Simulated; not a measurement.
# Tl2SnH4F2: the cost of one run

Computed with an electronic-structure code (reference: DFT r2SCAN, plane waves, PAW, scalar-relativistic, no spin polarisation, unless a step's input says otherwise).

1 further run of the same task is left out (it didn't finish).

**1. Starting point**

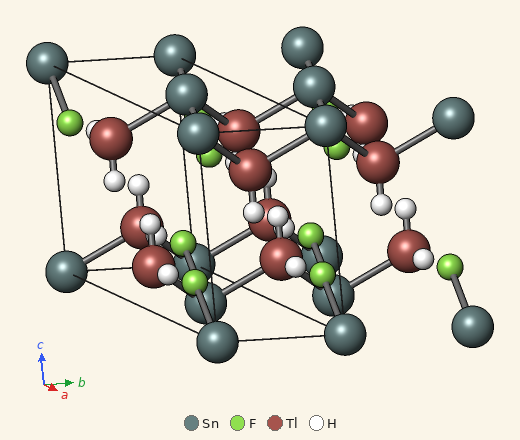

The starting structure, seen slightly off an axis (tin teal, fluorine green, thallium brown, hydrogen white). 1×2×1 cells are drawn. Atoms on the faces are drawn again on the opposite ones. The cell drawn here is the conventional one.

Structure file:

```
CELL_PARAMETERS angstrom
0.00000 3.71081 0.00000
6.10701 -1.85541 0.00000
1.55933 0.00000 -5.54270
ATOMIC_POSITIONS crystal
Sn 0.00000 0.00000 0.00000
F 0.88120 0.76240 0.75370
F 0.11880 0.23760 0.24630
Tl 0.60670 0.21340 0.77060
Tl 0.39330 0.78660 0.22940
H 0.61000 0.22000 0.56600
H 0.39000 0.78000 0.43400
H 0.70100 0.40200 0.77620
H 0.29900 0.59800 0.22380
```

**2. The reference run**

input.yaml

```yaml
crystal:
  lattice:
    - [0.0, 3.710813, 0.0]
    - [6.107012, -1.855406, 0.0]
    - [1.559334, 0.0, -5.5427]
  atoms:
    - { symbol: Sn, position: [0.0, 0.0, 0.0] }
    - { symbol: F, position: [0.8812, 0.7624, 0.7537] }
    - { symbol: F, position: [0.1188, 0.2376, 0.2463] }
    - { symbol: Tl, position: [0.6067, 0.2134, 0.7706] }
    - { symbol: Tl, position: [0.3933, 0.7866, 0.2294] }
    - { symbol: H, position: [0.61, 0.22, 0.566] }
    - { symbol: H, position: [0.39, 0.78, 0.434] }
    - { symbol: H, position: [0.701, 0.402, 0.7762] }
    - { symbol: H, position: [0.299, 0.598, 0.2238] }
  symmetry: { tolerance: 0.0003 }
kpoints:
  mp_grid: { grid: [5, 5, 3], shift: [0, 0, 0] }
magnetization:
  spin_polarized: false
scf:
  occupations: { method: fermi_dirac }
hamiltonian:
  pseudopotentials: { kind: paw }
  xc: r2scan
basis:
  ecutwfc: 500
output:
  forces: true
  stress: true
  eigenvalues: true
```

Started as:

```console
$ dft run input.yaml --threads 1 --pin off --max-ram 2560MiB --backend cpu --events-out ev --progress --plain --runs-dir out
```

Q: Estimate wall time and peak memory on 1 thread of an Arm CPU, shared host.

About 28 s, with a peak of 0.71 GiB.
